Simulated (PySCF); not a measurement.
Consider C2N2Y (charge +1).

```xyz
5

Y     0.0000    0.0000   -0.6817
N     1.7346    0.0000    0.4663
C     2.7123    0.0000    1.1582
N    -1.7346    0.0000    0.4663
C    -2.7123    0.0000    1.1582
```

Core potentials replace the inner electrons of Y.

These are results of RKS PBE0, Y def2-SVP with ECP28, N def2-SVP, C def2-SVP; non-relativistic Hamiltonian with scalar-relativistic core potentials where named; density fitting in PySCF, not measurements.

### What will maps of the electron density and electron localisation function show?

C–N (1.20 Å): ρ at the midpoint is about 3.3 e/Å³; the ELF peaks at about 0.90 between the atoms; a short, multiple covalent bond.
Y–N (2.08 Å): ρ at the midpoint is about 0.71 e/Å³; the ELF peaks at about 0.90 in the valence shell of N, 0.6 Å from its nucleus, and drops to about 0.25 between the two atoms; a closed-shell, largely ionic contact.

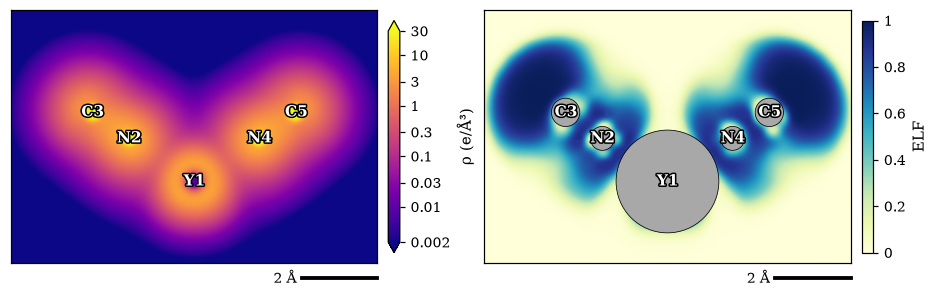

Computed electron density and electron localisation function on the molecular plane, in this order. Grey discs cover the atomic cores in the ELF map. 

The PySCF run behind this (5 atoms in its input) took 6.8 s (wall time) on 2 threads of Arm Neoverse V2. The host was shared with other jobs, which can slow a run.
